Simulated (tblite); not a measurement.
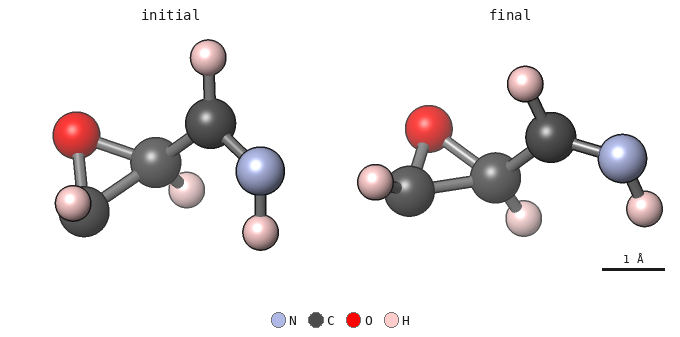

The structure of C$_{3}$H$_{4}$NO (multiplicity 2) before (left) and after (right) a relaxation, at one scale.

The picture is a ball-and-stick view, seen at a tilt.

All numbers below come from GFN2-xTB geometry optimisation, gas phase in tblite. 

What changed between the two?

Answer. After 57 geometry steps the energy has fallen by 13.8 kcal/mol. An H atom moves most after the best rigid fit: 0.92 Å. Largest moves by element: H 0.92 Å, N 0.45 Å, C 0.41 Å, O 0.28 Å. Among the contacts that change: C–O 1.420 → 1.348 Å, C–O 1.375 → 1.438 Å, C–C 1.506 → 1.456 Å, C–H 1.102 → 1.075 Å. Bond angles that change, for instance: C–C–H 113.2° → 131.5°, O–C–H 110.2° → 122.7°, N–C–C 116.4° → 127.3°. Groups turn about C–C by about 55°. The run took 0.14 s on 1 thread of Arm Neoverse V2 (shared host).
